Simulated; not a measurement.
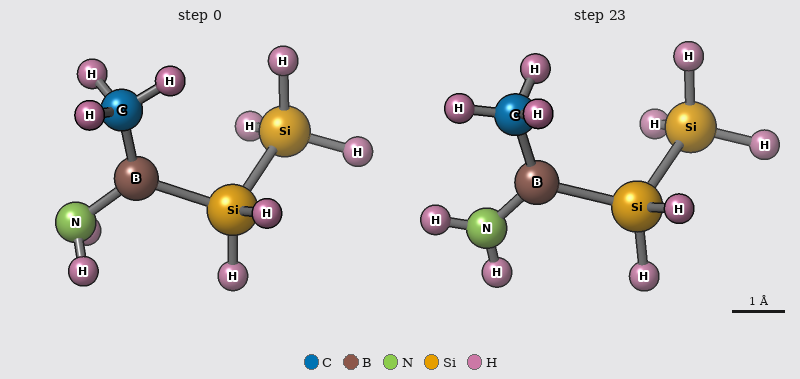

The structure of CH$_{10}$BNSi$_{2}$ before (left) and after (right) a relaxation, at one scale.

A ball-and-stick model, seen at a tilt.

The run was meant to prepare an end point of a later path (inversion) calculation, from a guessed geometry; whether the relaxed structure still is that end point isn't judged here.

All numbers below come from RKS PBE0/6-31G* in the program. Set-up: no spin polarisation; force threshold 0.015 eV/Å; at most 40 steps.

What changed between the two?

Answer. The atom that moves furthest after the best rigid fit is an H atom (1.39 Å). Largest moves by element: H 1.39 Å, N 0.24 Å, Si 0.24 Å, C 0.20 Å, B 0.10 Å. Near-neighbour distances that change, for instance: Si–Si 2.197 → 2.343 Å, B–N 1.522 → 1.396 Å, H–Si 1.422 → 1.500 Å, B–C 1.523 → 1.579 Å. Bond angles that change, for instance: B–N–H 103.6° → 124.1°, B–N–H 105.1° → 122.6°, H–N–H 105.0° → 113.3°. Among other motions, groups turn about B–C by about 60°. After 22 accepted moves (23 points after the start) the energy has fallen by 176.5 kJ/mol. Largest force component: 2.1 eV/Å at the start, 0.012 eV/Å at the end. The line search rejected the trial step at point 11 of the run, counted from 0.

Timing: the PBE0/6-31G* relaxation behind this (15 atoms in its input) took 85 s on 2 threads of AMD EPYC 7R43 (Zen 3), with a peak memory of 0.25 GiB. Launch command: `dft run input.yaml --threads 2 --pin off --max-ram 3072MiB --backend cpu --events-out ev --progress --plain --runs-dir out`. The host was shared, and the program was a development build.
